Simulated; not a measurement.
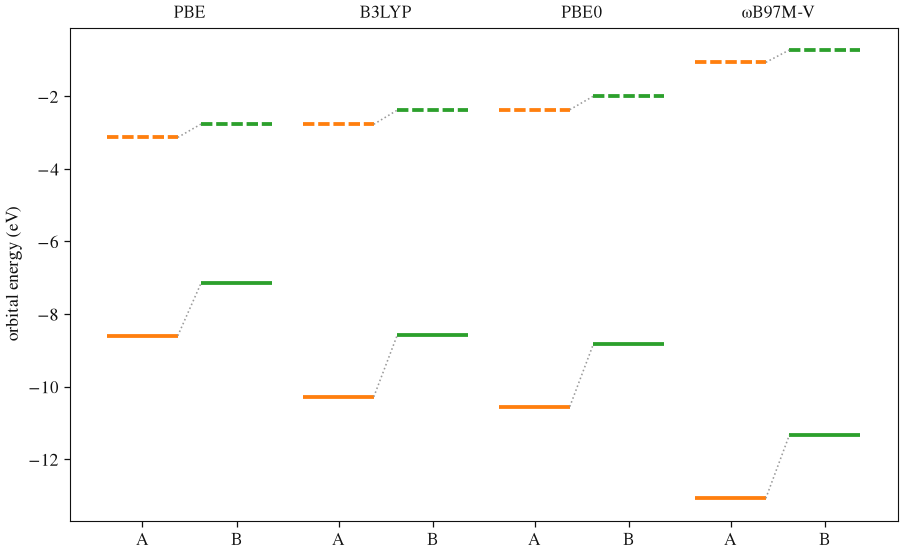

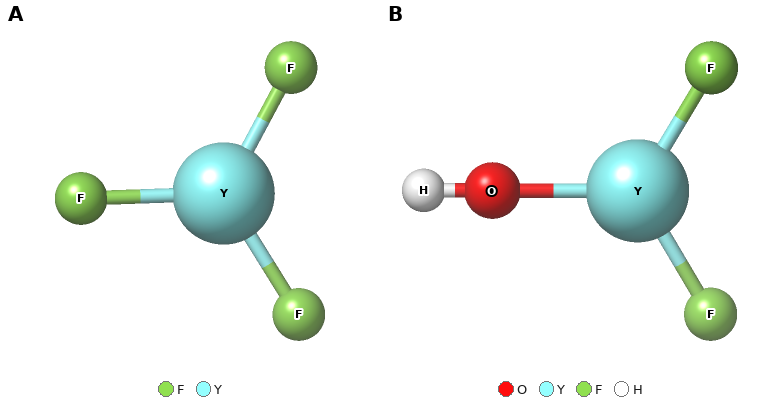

One change: A, YF₃ (SMILES [F][Y]([F])[F]), becomes B, YHOF₂ (SMILES [OH][Y]([F])[F]). F on Y is replaced by OH. HOMO (solid) and LUMO (dashed) computed in def2-TZVPP at PBE0-D4/def2-TZVP geometries, both minima by their frequencies, gas phase.

**What does the change do to HOMO and LUMO?**

PBE: the HOMO rises by 1.47 eV, the LUMO rises by 0.37 eV, and the separation goes from 5.47 to 4.37 eV. B3LYP: the HOMO rises by 1.70 eV, the LUMO rises by 0.39 eV, and the separation goes from 7.51 to 6.20 eV. PBE0: the HOMO rises by 1.72 eV, the LUMO rises by 0.37 eV, and the separation goes from 8.18 to 6.83 eV. ωB97M-V: the HOMO rises by 1.74 eV, the LUMO rises by 0.34 eV, and the separation goes from 12.01 to 10.61 eV.

**Do the functionals agree on the effect?**

They agree on the direction for both levels; the HOMO shift lies between 1.47 and 1.74 eV and the LUMO shift between 0.34 and 0.39 eV, while the separations themselves differ by up to 6.5 eV between functionals.

Known limits of this run: core potentials past krypton.
